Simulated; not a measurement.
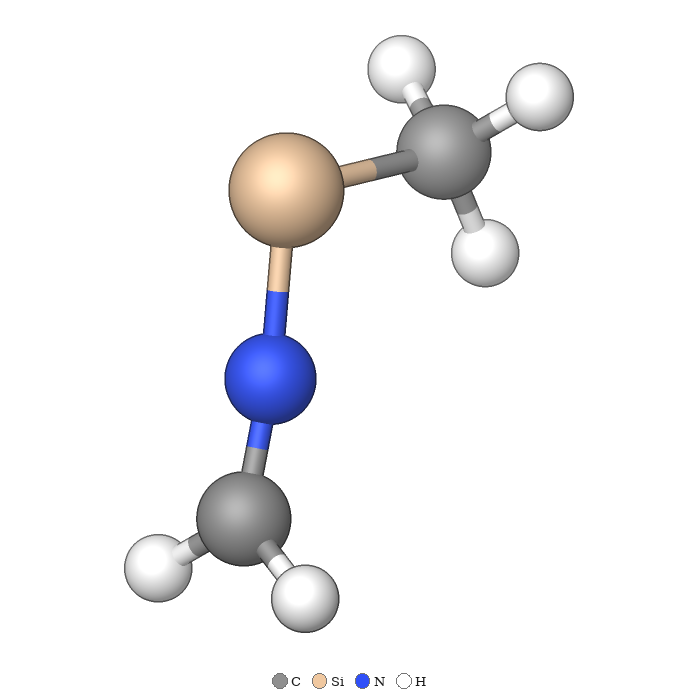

Computed geometry: PBE0-D4/def2-TZVP optimisation. No frequency run is at hand to confirm it as a minimum. Level of theory: RKS PBE0-D4/def2-TZVPP.

What does the calculation give?

The species is C2H5NSi.
- HOMO energy (Kohn–Sham orbital): −6.13 eV
- LUMO energy (Kohn–Sham orbital): −1.07 eV
- HOMO–LUMO gap: 5.06 eV
- dispersion correction: −14.1 kJ/mol

Run time: the PBE0-D4/def2-TZVPP run behind this (9 atoms in its input) needed 3.5 s of wall time on 2 threads of Intel Xeon Platinum 8259CL. The host was shared, and the program was a development build.
